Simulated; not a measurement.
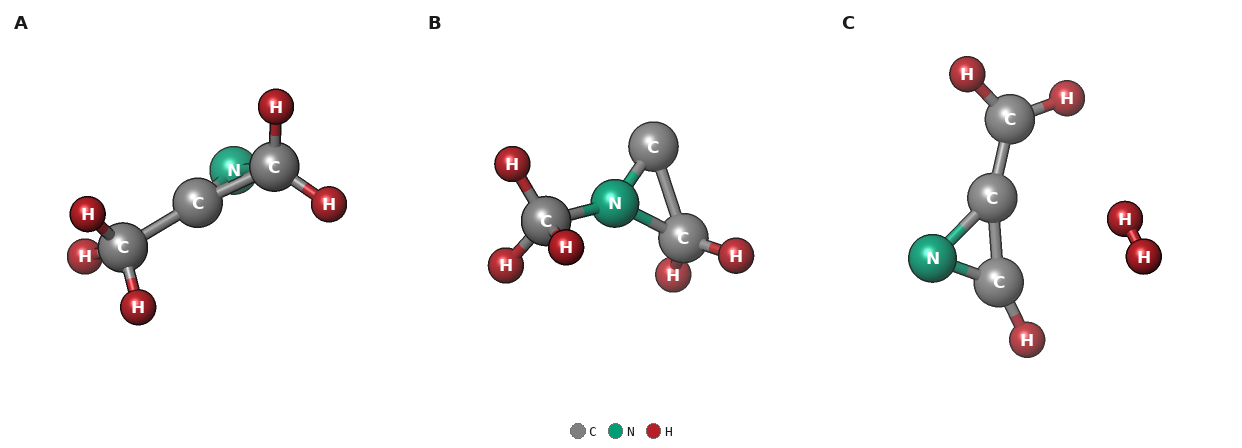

3 stationary structures of one formula. Geometries: PBE-D4/def2-SVP. Electronic energies: PBE-D4/def2-SVP, without zero-point energy. No frequency run is at hand to confirm each as a minimum. Each is one conformer, not always the lowest.

Which is lowest in energy, and by how much?

A is lowest; B lies 1.586 eV above it, C lies 2.164 eV above it.

Cost: 3 timed runs behind this (inputs of 9 atoms) took 8.5 to 35 s of wall time each, on 2 threads of Arm Neoverse V1. The hosts were shared, and the program was a development build.
